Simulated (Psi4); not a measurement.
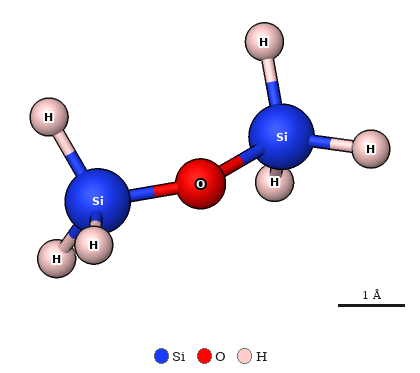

The structure as given in the input (ball-and-stick view, seen at a tilt). Bond lengths as drawn: H–Si 1.48 to 1.49 Å and O–Si 1.63 to 1.88 Å.

# Single-point calculation of Si2H6O

The run: single-point calculation of Si2H6O. Method and program: TPSSh/cc-pVDZ, RKS (Psi4 1.11).

A bond length was changed on purpose from its optimised value. The run did not end well.

### The program's output
```
Psi4 1.11 release

   => Loading Basis Set <=

    Name: CC-PVDZ
    Role: ORBITAL
    Keyword: BASIS

         ---------------------------------------------------------
                                   SCF
                              RKS Reference
                        1 Threads,   2098 MiB Core
         ---------------------------------------------------------

  ==> Geometry <==

    Molecular point group: c1
    Full point group: C1

    Geometry (in Angstrom), charge = 0, multiplicity = 1:

       Center              X                  Y                   Z               Mass
    ------------   -----------------  -----------------  -----------------  -----------------
         SI          -0.880661000000     1.196907000000    -1.020638000000    27.976926534650
         O            0.425550000000     0.090990000000    -0.245380000000    15.994914619570
         SI           0.775570000000    -1.038810000000     0.881750000000    27.976926534650
         H           -1.957641000000     0.370827000000    -1.626778000000     1.007825032230
         H           -0.231011000000     2.016667000000    -2.071338000000     1.007825032230
         H           -1.476541000000     2.087007000000     0.010212000000     1.007825032230
         H            2.224270000000    -1.343130000000     0.800010000000     1.007825032230
         H           -0.009310000000    -2.275600000000     0.628780000000     1.007825032230
         H            0.448290000000    -0.527870000000     2.238910000000     1.007825032230

  Running in c1 symmetry.

  Rotational constants: A =      1.08512  B =      0.08672  C =      0.08509 [cm^-1]
  Rotational constants: A =  32531.22184  B =   2599.89743  C =   2550.93980 [MHz]
  Nuclear repulsion =  151.324139051363659

  Charge       = 0
  Multiplicity = 1
  Electrons    = 42
  Nalpha       = 21
  Nbeta        = 21

  ==> Algorithm <==

  SCF Algorithm Type is PK.
  DIIS enabled.
  MOM disabled.
  Fractional occupation disabled.
  Guess Type is SAD.
  Energy threshold   = 1.00e-09
  Density threshold  = 1.00e-08
  Integral threshold = 1.00e-12

  ==> Primary Basis <==

  Basis Set: CC-PVDZ
    Blend: CC-PVDZ
    Number of shells: 40
    Number of basis functions: 80
    Number of Cartesian functions: 83
    Spherical Harmonics?: true
    Max angular momentum: 2

  ==> DFT Potential <==

   => LibXC <=

    Version 7.1.2

   => Composite Functional: TPSSH <=

    TPSSh Hyb-GGA Exchange-Correlation Functional

    Deriv               =              1
    GGA                 =           TRUE
    Meta                =           TRUE

    Exchange Hybrid     =           TRUE
    MP2 Hybrid          =          FALSE

   => Exchange Functionals <=

    0.9000   Tao, Perdew, Staroverov & Scuseria

   => Exact (HF) Exchange <=

    0.1000               HF

   => Correlation Functionals <=

    1.0000   Tao, Perdew, Staroverov & Scuseria

   => LibXC Density Thresholds  <==

    XC_HYB_MGGA_XC_TPSSH:  1.00E-15

   => Molecular Quadrature <=

    Radial Scheme          =       TREUTLER
    Pruning Scheme         =           NONE
    Nuclear Scheme         =       TREUTLER

    Blocking Scheme        =         OCTREE
    BS radius alpha        =              1
    Pruning alpha          =              1
    Radial Points          =             99
    Spherical Points       =            590
    Total Points           =         499118
    Total Blocks           =           3587
    Max Points             =            256
    Max Functions          =             80
    Weights Tolerance      =       1.00E-15

  ==> Integral Setup <==

  Using in-core PK algorithm.
   Calculation information:
      Number of atoms:                   9
      Number of AO shells:              40
      Number of primitives:            152
      Number of atomic orbitals:        83
      Number of basis functions:        80

      Integral cutoff                 1.00e-12
      Number of threads:                 1

  Performing in-core PK
  Using 10500840 doubles for integral storage.
  We computed 320424 shell quartets total.
  Whereas there are 336610 unique shell quartets.

  ==> DiskJK: Disk-Based J/K Matrices <==

    J tasked:                  Yes
    K tasked:                  Yes
    wK tasked:                  No
    Memory [MiB]:              312
    Schwarz Cutoff:          1E-12

  Cached 50.0% of DFT collocation blocks in 1.200 [GiB].

  Minimum eigenvalue in the overlap matrix is 1.2852114655E-02.
  Reciprocal condition number of the overlap matrix is 3.2690006289E-03.
    Using symmetric orthogonalization.

  ==> Pre-Iterations <==

  SCF Guess: Superposition of Atomic Densities via on-the-fly atomic UHF (no occupation information).

   -------------------------
    Irrep   Nso     Nmo
   -------------------------
     A         80      80
   -------------------------
    Total      80      80
   -------------------------

  ==> Iterations <==

                        Total Energy        Delta E     RMS |[F,P]|

   @RKS iter SAD:  -657.19460315861647   -6.57195e+02   0.00000e+00
   @RKS iter   1:  -657.72419520826065   -5.29592e-01   8.08199e-03 ADIIS/DIIS
   @RKS iter   2:  -656.87594418642880    8.48251e-01   1.88479e-02 ADIIS/DIIS
   @RKS iter   3:  -657.89382164533015   -1.01788e+00   7.14956e-04 ADIIS/DIIS
   @RKS iter   4:  -657.89591609726244   -2.09445e-03   2.69577e-04 ADIIS/DIIS
   @RKS iter   5:  -657.89619154034449   -2.75443e-04   4.66767e-05 DIIS
   @RKS iter   6:  -657.89619962056702   -8.08022e-06   7.53145e-06 DIIS
```

This output came from the following input.

### Input (calc.py)
```python
import psi4

psi4.set_memory(2200000000)
psi4.set_num_threads(1)
psi4.set_output_file('h6osi2.out', False)

molecule = psi4.geometry("""
0 1
Si    -0.880661     1.196907    -1.020638
O      0.425550     0.090990    -0.245380
Si     0.775570    -1.038810     0.881750
H     -1.957641     0.370827    -1.626778
H     -0.231011     2.016667    -2.071338
H     -1.476541     2.087007     0.010212
H      2.224270    -1.343130     0.800010
H     -0.009310    -2.275600     0.628780
H      0.448290    -0.527870     2.238910
symmetry c1
no_reorient
no_com
""")

psi4.set_options({
    'basis': 'cc-pVDZ',
    'puream': True,
    'e_convergence': 1e-09,
    'd_convergence': 1e-08,
    'scf_type': 'pk',
    'dft_radial_points': 99,
    'dft_spherical_points': 590,
})

result, w = psi4.energy('TPSSH', molecule=molecule, return_wfn=True)
psi4.oeprop(w, 'QUADRUPOLE', 'LOWDIN_CHARGES', 'MULLIKEN_CHARGES', title='TPSSH')
print('E =', round(result, 9))
```

Launch command:
```bash
python calc.py
```

### What the run reported

```json
{"quantity": "outcome", "value": "stopped at the time limit"}
{"quantity": "hardware", "value": "1 thread of Intel Xeon @ 2.50GHz (Skylake/Cascade Lake), 189 GiB of memory available, shared host"}
{"quantity": "wall time", "value": "99 s"}
{"quantity": "peak memory", "value": "1.6 GiB"}
```

### Diagnosis

The run was cut off by its time limit, so the output is incomplete.
